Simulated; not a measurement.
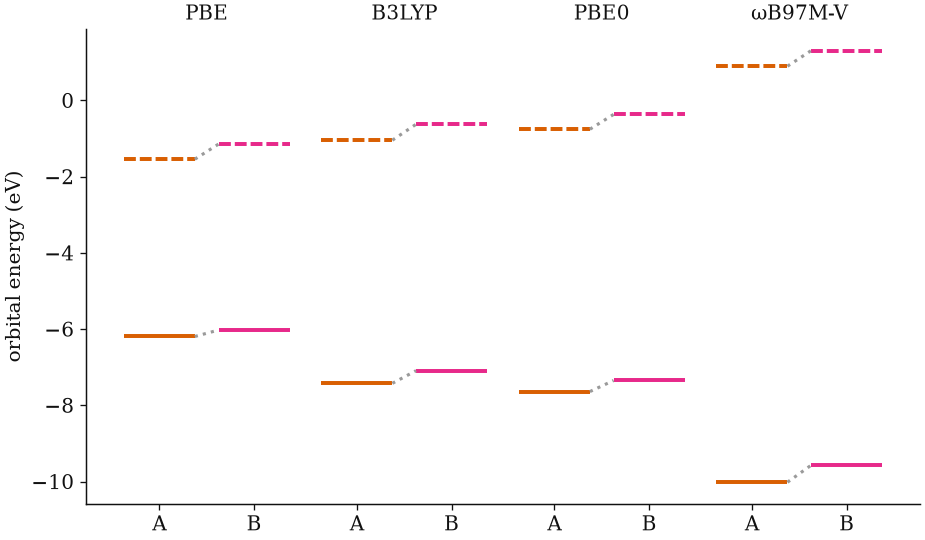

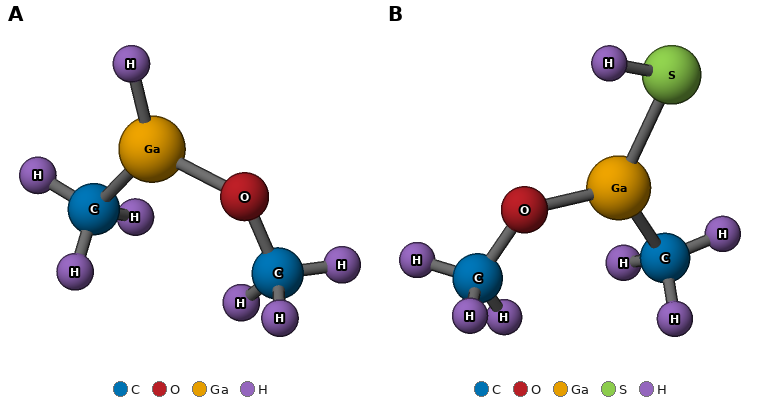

One change: A, C₂H₇GaO (SMILES C[O][GaH][CH3]), becomes B, C₂H₇GaOS (SMILES C[O][Ga]([CH3])[SH]). H on Ga is replaced by SH. HOMO (solid) and LUMO (dashed) computed in def2-TZVPP at PBE0-D4/def2-TZVP geometries, both minima by their frequencies, gas phase. Empty levels above zero depend strongly on the basis.

What does the change do to HOMO and LUMO?

PBE: the HOMO rises by 0.17 eV, the LUMO rises by 0.40 eV, and the separation goes from 4.65 to 4.88 eV. B3LYP: the HOMO rises by 0.33 eV, the LUMO rises by 0.42 eV, and the separation goes from 6.38 to 6.47 eV. PBE0: the HOMO rises by 0.29 eV, the LUMO rises by 0.39 eV, and the separation goes from 6.88 to 6.98 eV. ωB97M-V: the HOMO rises by 0.45 eV, the LUMO rises by 0.41 eV, and the separation goes from 10.92 to 10.88 eV.

Do the functionals agree on the effect?

They agree on the direction for both levels; the HOMO shift lies between 0.17 and 0.45 eV and the LUMO shift between 0.39 and 0.42 eV, while the separations themselves differ by up to 6.3 eV between functionals.

Note: one conformer of each flexible molecule.
